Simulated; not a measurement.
## Ba8CaHf7O24 (charge −1): single-point calculation (part 1 of 2)

- system: Ba8CaHf7O24 (defect cell, 40 atoms in the cell, total charge −1)
- method: DFT, HSE06, PAW, plane waves (unnamed code)

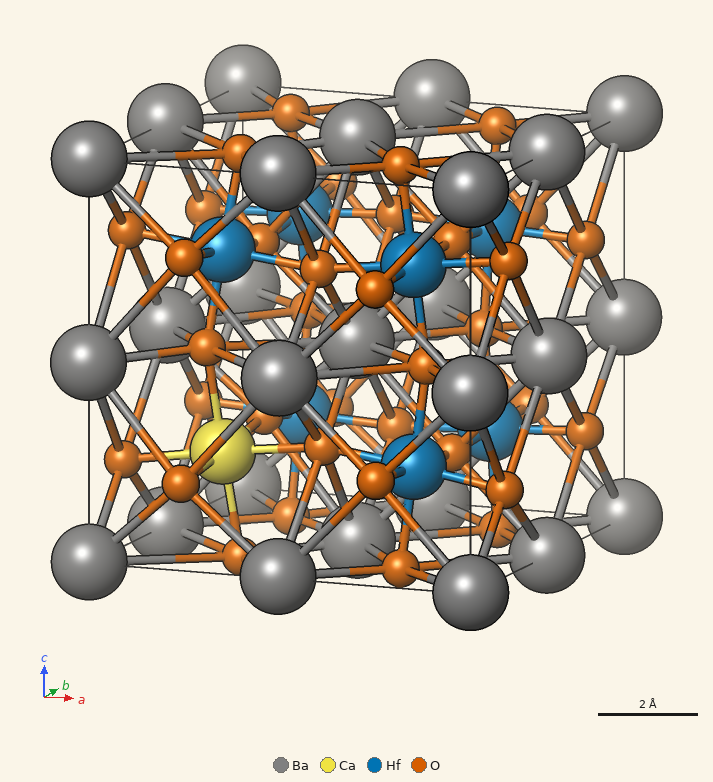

Fig. 1: The structure as given in the input (ball-and-stick view of the cell of the calculation, seen slightly off an axis).

### Input file
```yaml
crystal:
  lattice:
    - [8.315187, 0.000000, 0.000000]
    - [0.000000, 8.315187, 0.000000]
    - [0.000000, 0.000000, 8.315187]
  atoms:
    - { symbol: Ba, position: [0.000469, 0.000652, 0.003179] }
    - { symbol: Ba, position: [0.999585, 0.997643, 0.498466] }
    - { symbol: Ba, position: [0.999903, 0.496851, 0.002309] }
    - { symbol: Ba, position: [0.004138, 0.499428, 0.496748] }
    - { symbol: Ba, position: [0.494035, 0.004025, 0.004188] }
    - { symbol: Ba, position: [0.496577, 0.005363, 0.495925] }
    - { symbol: Ba, position: [0.501993, 0.500584, 0.000829] }
    - { symbol: Ba, position: [0.499640, 0.499023, 0.496549] }
    - { symbol: Ca, position: [0.250004, 0.249959, 0.249740], spin: 0.143 }
    - { symbol: Hf, position: [0.248534, 0.251339, 0.749797] }
    - { symbol: Hf, position: [0.250144, 0.749430, 0.249822] }
    - { symbol: Hf, position: [0.249999, 0.750032, 0.749164] }
    - { symbol: Hf, position: [0.750530, 0.249826, 0.249620] }
    - { symbol: Hf, position: [0.749969, 0.249938, 0.750368] }
    - { symbol: Hf, position: [0.749888, 0.750069, 0.249764] }
    - { symbol: Hf, position: [0.749499, 0.750496, 0.749702] }
    - { symbol: O, position: [0.286064, 0.276948, 0.987130], spin: 0.143 }
    - { symbol: O, position: [0.221693, 0.215382, 0.512376], spin: 0.143 }
    - { symbol: O, position: [0.238026, 0.721246, 0.999209] }
    - { symbol: O, position: [0.261490, 0.778860, 0.502069] }
    - { symbol: O, position: [0.720538, 0.238706, 0.997515] }
    - { symbol: O, position: [0.779179, 0.261722, 0.500320] }
    - { symbol: O, position: [0.763278, 0.762026, 0.999612] }
    - { symbol: O, position: [0.737320, 0.737266, 0.499891] }
    - { symbol: O, position: [0.988657, 0.250115, 0.209800], spin: 0.143 }
    - { symbol: O, position: [0.998578, 0.251055, 0.778647] }
    - { symbol: O, position: [0.998826, 0.746751, 0.262833] }
    - { symbol: O, position: [0.999823, 0.750330, 0.736573] }
    - { symbol: O, position: [0.512710, 0.249920, 0.281718], spin: 0.143 }
    - { symbol: O, position: [0.501615, 0.250202, 0.721373] }
    - { symbol: O, position: [0.501233, 0.751212, 0.236933] }
    - { symbol: O, position: [0.499787, 0.749318, 0.763439] }
    - { symbol: O, position: [0.245982, 0.987186, 0.218604], spin: 0.143 }
    - { symbol: O, position: [0.250535, 0.998377, 0.777338] }
    - { symbol: O, position: [0.253272, 0.511343, 0.289213], spin: 0.143 }
    - { symbol: O, position: [0.248067, 0.501313, 0.721888] }
    - { symbol: O, position: [0.752316, 0.998681, 0.262015] }
    - { symbol: O, position: [0.749753, 0.000203, 0.736433] }
    - { symbol: O, position: [0.749606, 0.501115, 0.237265] }
    - { symbol: O, position: [0.750455, 0.500137, 0.762579] }
  symmetry: { detect: false }
kpoints:
  mp_grid: { grid: [1, 1, 1], shift: [0.25, 0.25, 0.25] }
hamiltonian:
  xc: hse06
total_charge: -1
magnetization:
  spin_polarized: true
scf:
  occupations: { method: fermi_dirac, width: 0.01 }
output:
  forces: true
  eigenvalues: true
  populations: true
  charged_corrections: { epsilon: 35 }
  eigenstates: { kpoints: [[0.25, 0.25, 0.25]], e_range: [-6.0, 6.0], localisation: true }
  write_density: true
  write_potential: true
  elf: true
  volumetric_format: npy
```

Run as:
```bash
dft run in.yaml --threads 8 --pin off --max-ram 15200MiB --runs-dir r --events-out ev --progress --plain
```

### Output
```
Pseudopotentials: kind: paw
Functional definition: HSE06
  parameter a = 0.25
  parameter omega = 0.11/bohr
  exchange = pbe_x - a*pbe_x_sr(omega) + a*exact_x_sr(omega)
  correlation = pbe_c
Crystal: 40 atoms, lattice volume = 574.931 Å³
Basis set: ecut = 420 eV, 11123 PW (Γ), exchange–correlation on 120×120×120 points (8 copies of the dense FFT grid, shifted against one another)
Bands: 251, of which v1, the nominal top of the filled ones, is band 209 counted from 1 (208 counted from 0)
Symmetry: 1 space group operations
k-points: 1
Non-local potential: Ba, projectors of the file, l = 0: 3, l = 1: 2, l = 2: 2, l = 3: 2
Non-local potential: Ca, projectors of the file, l = 0: 3, l = 1: 2, l = 2: 2
Non-local potential: Hf, projectors of the file, l = 0: 3, l = 1: 2, l = 2: 2, l = 3: 3
Non-local potential: O, projectors of the file, l = 0: 2, l = 1: 2, l = 2: 1
PAW form: soft (Blöchl's): semilocal exchange-correlation on the pseudo side does not see the compensation charge
PAW frozen core: Ba, regenerated for the run's functional, and the local potential with it (the file was generated under x = pbe(κ = 0.804, μ = 0.2195149727645171), c = pbe(β = 0.06672455060314922))
PAW frozen core: Ca, regenerated for the run's functional, and the local potential with it (the file was generated under x = pbe(κ = 0.804, μ = 0.2195149727645171), c = pbe(β = 0.06672455060314922))
PAW frozen core: Hf, regenerated for the run's functional, and the local potential with it (the file was generated under x = pbe(κ = 0.804, μ = 0.2195149727645171), c = pbe(β = 0.06672455060314922))
PAW frozen core: O, regenerated for the run's functional, and the local potential with it (the file was generated under x = pbe(κ = 0.804, μ = 0.2195149727645171), c = pbe(β = 0.06672455060314922))
PAW one-centre angular grid: Ba, 194 points (default); XC on 64 Gauss nodes
PAW one-centre angular grid: Ca, 110 points (default); XC on 64 Gauss nodes
PAW one-centre angular grid: Hf, 590 points (default); XC on 64 Gauss nodes
PAW one-centre angular grid: O, 110 points (default); XC on 96 Gauss nodes
Initial density: superposition of atomic densities (chi_scale 0.1, normalization cell, long waves kept (reshape's long-wave potential 0.05 eV rms))
Starting moments: Σ|m| = 1.001 μB on 7 of 40 sites
Initial wavefunctions: pseudopotential atomic-orbital guess
Functional: x = pbe(κ = 0.804, μ = 0.2195149727645171), c = pbe(β = 0.06672455060314922), warm-up for x = pbe(κ = 0.804, μ = 0.2195149727645171) + 0.25 (exact − pbe) at short range (hse, ω = 0.20786987370883472 Å⁻¹), c = pbe(β = 0.06672455060314922); HSE06 as pw.x's `hse` composes it (authors' and Libxc's form: `xc: wpbeh`)
iter 1 solved again at ethr=6.84e-3 eV; its pass at ethr=1.00e-1 eV (dr2=2.85e1 eV) is discarded
SCF iter   1: F=—  HF=-173141.524528 eV  |F-HF|=—  |Δ(HF+E_count)|=         —  Δρ=3.94e-2 (↑3.94e-2 ↓3.87e-2)  dr2=2.95e1  dr2_m=8.58e-2  M=0.032 μB ∫|m|=0.257 μB  β_m=0.30  ethr=6.84e-3  ⟨swp⟩=7.0  Hψ=2780  notcnv=0
preconditioner: auto → Kerker (q_TF=auto, 2.586 Å⁻¹)  [metal: Δε(μ)=0.001 eV  Ē_g=17.107 eV  σ=0.010 eV  W_gap=0.03  n_scr=170 (ndim 8)  ℏωp=31.0 eV  f_vac=0.000  D(μ)=51.34/eV (n_scr^D=618)]
spin=Collinear: Kerker preconditioning applied to the charge; magnetization (m = ρ↑ − ρ↓) channel mixes plain (no charge-response kernel on spin).
SCF iter   2: F=—  HF=-173137.032057 eV  |F-HF|=—  |Δ(HF+E_count)|=    4.49e0  Δρ=2.40e-2 (↑2.21e-2 ↓2.40e-2)  dr2=1.12e1  dr2_m=5.04e-2  M=0.896 μB ∫|m|=0.973 μB  β_m=0.30  ethr=6.84e-3  ⟨swp⟩=3.0  Hψ=1008  notcnv=0
preconditioner: auto → none  [insulator: Δε(μ)=0.038 eV  Ē_g=16.949 eV  σ=0.010 eV  W_gap=0.73  n_scr=170 (ndim 8)  ℏωp=31.0 eV  f_vac=0.000  D(μ)=30.03/eV (n_scr^D=256)]
SCF iter   3: F=—  HF=-173136.080809 eV  |F-HF|=—  |Δ(HF+E_count)|=   9.51e-1  Δρ=1.55e-2 (↑1.18e-2 ↓1.55e-2)  dr2=6.40e0  dr2_m=4.42e-2  M=0.210 μB ∫|m|=0.373 μB  β_m=0.30  ethr=2.69e-3  ⟨swp⟩=8.0  Hψ=1422  notcnv=0  defer=4
SCF iter   4: F=—  HF=-173135.737620 eV  |F-HF|=—  |Δ(HF+E_count)|=   3.43e-1  Δρ=1.22e-2 (↑7.29e-3 ↓1.22e-2)  dr2=2.13e0  dr2_m=1.19e-1  M=0.955 μB ∫|m|=1.026 μB  β_m=0.30  ethr=1.53e-3  ⟨swp⟩=7.0  Hψ=1269  notcnv=0
SCF iter   5: F=—  HF=-173135.945513 eV  |F-HF|=—  |Δ(HF+E_count)|=   2.08e-1  Δρ=1.62e-2 (↑5.80e-3 ↓1.62e-2)  dr2=3.22e0  dr2_m=2.14e-1  M=0.951 μB ∫|m|=1.044 μB  β_m=0.30  ethr=5.11e-4  ⟨swp⟩=6.5  Hψ=1350  notcnv=0
SCF iter   6: F=—  HF=-173135.713678 eV  |F-HF|=—  |Δ(HF+E_count)|=   2.32e-1  Δρ=7.51e-3 (↑3.64e-3 ↓7.51e-3)  dr2=5.82e-1  dr2_m=5.80e-2  M=0.999 μB ∫|m|=1.070 μB  β_m=0.30  ethr=5.11e-4  ⟨swp⟩=6.0  Hψ=1172  notcnv=0
SCF iter   7: F=—  HF=-173135.694653 eV  |F-HF|=—  |Δ(HF+E_count)|=   1.90e-2  Δρ=5.81e-3 (↑1.83e-3 ↓5.81e-3)  dr2=2.97e-1  dr2_m=4.18e-2  M=1.000 μB ∫|m|=1.080 μB  β_m=0.30  ethr=1.40e-4  ⟨swp⟩=5.0  Hψ=1111  notcnv=0
Mixer restart at iter 7: flushing history
spin-set hold released at iteration 7 (site moments contracting): the magnetisation degrees of freedom join the quasi-Newton model from the next iteration; the mixer history was flushed
SCF iter   8: F=—  HF=-173135.830015 eV  |F-HF|=—  |Δ(HF+E_count)|=   1.35e-1  Δρ=9.14e-3 (↑2.63e-3 ↓9.14e-3)  dr2=1.08e0  dr2_m=7.49e-2  M=1.000 μB ∫|m|=1.101 μB  β_m=0.16  ethr=7.11e-5  ⟨swp⟩=7.0  Hψ=1423  notcnv=0  recentre
SCF iter   9: F=—  HF=-173135.693474 eV  |F-HF|=—  |Δ(HF+E_count)|=   1.37e-1  Δρ=2.41e-3 (↑1.46e-3 ↓2.41e-3)  dr2=3.52e-2  dr2_m=7.17e-3  M=1.000 μB ∫|m|=1.077 μB  β_m=0.28  ethr=7.11e-5  ⟨swp⟩=7.0  Hψ=1336  notcnv=0
SCF iter  10: F=—  HF=-173135.707097 eV  |F-HF|=—  |Δ(HF+E_count)|=   1.36e-2  Δρ=3.27e-3 (↑1.17e-3 ↓3.27e-3)  dr2=7.78e-2  dr2_m=1.44e-2  M=1.000 μB ∫|m|=1.089 μB  β_m=0.25  ethr=8.45e-6  ⟨swp⟩=6.0  Hψ=1280  notcnv=0
SCF iter  11: F=—  HF=-173135.729294 eV  |F-HF|=—  |Δ(HF+E_count)|=   2.22e-2  Δρ=4.63e-3 (↑1.01e-3 ↓4.63e-3)  dr2=2.40e-1  dr2_m=2.17e-2  M=1.000 μB ∫|m|=1.099 μB  β_m=0.12  ethr=8.45e-6  ⟨swp⟩=7.0  Hψ=1388  notcnv=0  recentre
SCF iter  12: F=—  HF=-173135.711528 eV  |F-HF|=—  |Δ(HF+E_count)|=   1.78e-2  Δρ=1.29e-3 (↑6.96e-4 ↓1.29e-3)  dr2=7.07e-3  dr2_m=2.83e-3  M=1.000 μB ∫|m|=1.095 μB  β_m=0.16  ethr=8.45e-6  ⟨swp⟩=6.0  Hψ=1281  notcnv=0
SCF iter  13: F=—  HF=-173135.717392 eV  |F-HF|=—  |Δ(HF+E_count)|=   5.86e-3  Δρ=1.01e-3 (↑2.48e-4 ↓1.01e-3)  dr2=8.79e-3  dr2_m=1.42e-3  M=1.000 μB ∫|m|=1.108 μB  β_m=0.18  ethr=1.69e-6  ⟨swp⟩=6.5  Hψ=1281  notcnv=0  defer=1
SCF iter  14: F=—  HF=-173135.717767 eV  |F-HF|=—  |Δ(HF+E_count)|=   3.75e-4  Δρ=1.00e-3 (↑2.06e-4 ↓1.00e-3)  dr2=1.00e-2  dr2_m=1.22e-3  M=1.000 μB ∫|m|=1.112 μB  β_m=0.21  ethr=1.69e-6  ⟨swp⟩=6.5  Hψ=1076  notcnv=0  defer=1
iter 15 solved again at ethr=6.73e-8 eV; its pass at ethr=1.69e-6 eV (dr2=2.81e-4 eV) is discarded
SCF iter  15: F=—  HF=-173135.717321 eV  |F-HF|=—  |Δ(HF+E_count)|=   4.46e-4  Δρ=2.28e-4 (↑1.47e-4 ↓2.28e-4)  dr2=2.64e-4  dr2_m=1.26e-4  M=1.000 μB ∫|m|=1.113 μB  β_m=0.25  ethr=6.73e-8  ⟨swp⟩=3.0  Hψ=1968  notcnv=0
SCF iter  16: F=—  HF=-173135.717328 eV  |F-HF|=—  |Δ(HF+E_count)|=   7.67e-6  Δρ=2.02e-4 (↑9.35e-5 ↓2.02e-4)  dr2=1.44e-4  dr2_m=8.96e-5  M=1.000 μB ∫|m|=1.115 μB  β_m=0.27  ethr=6.33e-8  ⟨swp⟩=3.0  Hψ=959  notcnv=0
SCF iter  17: F=—  HF=-173135.717353 eV  |F-HF|=—  |Δ(HF+E_count)|=   2.49e-5  Δρ=1.63e-4 (↑4.42e-5 ↓1.63e-4)  dr2=1.59e-4  dr2_m=4.49e-5  M=1.000 μB ∫|m|=1.117 μB  β_m=0.38  ethr=3.47e-8  ⟨swp⟩=3.0  Hψ=993  notcnv=0
SCF iter  18: F=—  HF=-173135.717361 eV  |F-HF|=—  |Δ(HF+E_count)|=   8.09e-6  Δρ=6.41e-5 (↑2.89e-5 ↓6.41e-5)  dr2=3.24e-5  dr2_m=6.40e-6  M=1.000 μB ∫|m|=1.119 μB  β_m=0.36  ethr=3.47e-8  ⟨swp⟩=3.0  Hψ=980  notcnv=0
Initial density: handed on by an earlier stage of this run
Starting moments: Σ|m| = 1.001 μB on 7 of 40 sites; this step starts from the density that it was given
Initial wavefunctions: those handed on with the density
Functional: x = pbe(κ = 0.804, μ = 0.2195149727645171) + 0.25 (exact − pbe) at short range (hse, ω = 0.20786987370883472 Å⁻¹), c = pbe(β = 0.06672455060314922); HSE06 as pw.x's `hse` composes it (authors' and Libxc's form: `xc: wpbeh`)
Exchange kernel: α = 0.2500, screened, ω = 0.2079 Å⁻¹, Wigner–Seitz truncation, v(0) = 802.8315 eV·Å³, q-mesh 1×1×1, nearest image of the exchange supercell L = 8.32 Å, pair-density grid 45×45×45, without the augmentation charges, whose exchange is taken in its separable form (sized by the pseudopotential files, 60×60×60 at the most), smooth part of the exchange summed in real space on grids 40×48
Frozen-core exchange: fock
eigensolver tolerance schedule calibrated: the retry pair's looser diagonalisation under-reported the residual by θ = 0.36 (0.12/decade); ethr = c·dr2/N_el runs at the constant in force after the calibration composes with the one it found (an armed cap, an earlier calibration), c = 7.3e-2
preconditioner: auto → none  [insulator: Δε(μ)=0.458 eV  Ē_g=19.701 eV  σ=0.010 eV  W_gap=1.00  n_scr=170 (ndim 8)  ℏωp=31.0 eV  f_vac=0.004  D(μ)=0.00/eV (n_scr^D=0)]
Mixer restart at iter 13: flushing history
hybrid outer 1: dexx = +2.133e-1 eV, tail = 3.97e-3 eV
preconditioner: auto → none  [insulator: Δε(μ)=0.547 eV  Ē_g=19.548 eV  σ=0.010 eV  W_gap=1.00  n_scr=170 (ndim 8)  ℏωp=31.0 eV  f_vac=0.005  D(μ)=0.00/eV (n_scr^D=0)]
hybrid outer 2: dexx = +3.004e-4 eV, tail = 3.70e-6 eV, Δε = 1.35e-2 eV (about 1.54e-3 eV left of the loop's levels), ΔF = 9.40e-3 eV/Å (tail 2.12e-3)
preconditioner: auto → none  [insulator: Δε(μ)=0.550 eV  Ē_g=19.549 eV  σ=0.010 eV  W_gap=1.00  n_scr=170 (ndim 8)  ℏωp=31.0 eV  f_vac=0.005  D(μ)=0.00/eV (n_scr^D=0)]
SCF iter  12: F=—  HF=-173173.954060 eV  |F-HF|=—  |Δ(HF+E_count)|=  7.28e-10  Δρ=1.77e-7 (↑1.33e-7 ↓1.77e-7)  dr2=4.74e-10  dr2_m=4.54e-11  M=1.000 μB ∫|m|=1.270 μB  β_m=0.70  ethr=5.43e-12 (applied; sched 1.00e-12)  ⟨swp⟩=3.0  Hψ=927  notcnv=0
SCF iter  13: F=—  HF=-173173.954060 eV  |F-HF|=—  |Δ(HF+E_count)|=  4.07e-10  Δρ=2.09e-7 (↑9.87e-8 ↓2.09e-7)  dr2=5.89e-10  dr2_m=4.42e-11  M=1.000 μB ∫|m|=1.270 μB  β_m=0.57  ethr=5.45e-12 (applied; sched 1.00e-12)  ⟨swp⟩=3.0  Hψ=931  notcnv=0
SCF iter  14: F=-173173.954060 eV  HF=-173173.954060 eV  |F-HF|=5.82e-11  |Δ(HF+E_count)|=  2.91e-11  Δρ=9.71e-8 (↑4.43e-8 ↓9.71e-8)  dr2=6.68e-11  dr2_m=1.89e-11  M=1.000 μB ∫|m|=1.270 μB  ethr=5.35e-12 (applied; sched 1.00e-12)  ⟨swp⟩=2.0  Hψ=919  notcnv=0
SCF 4 converged in 14 iterations: F = -173173.954060 eV  dr2 = 6.68e-11
  Residual-converged pass: ⟨swp⟩=3.5  Hψ=1265  notcnv=0  max |occ|·‖R‖ = 2.6e-7 eV (tolerance 2.7e-7 eV)  dr2=8.86e-11  dr2_m=1.86e-11  dr2_onsite=4.50e-12  max |Δocc| = 5.5e-21
  greatest PAW one-centre occupation: 1.003 electrons in one spin orbital (limit 2), on the Hf atom at site 14 (counted from 0), in its partial waves of l = 0
hybrid outer 3: dexx = +2.464e-5 eV, tail = 5.79e-7 eV, Δε = 3.16e-3 eV (about 1.47e-3 eV left of the loop's levels), ΔF = 2.23e-3 eV/Å (tail 4.76e-3)
```

Time and hardware: a run of the HSE06 single point behind this (40 atoms in its input) took 22 s of wall time on one NVIDIA GB200 GPU, with 8 threads of Arm Neoverse V2. The host was shared, and the unnamed code was a development build.
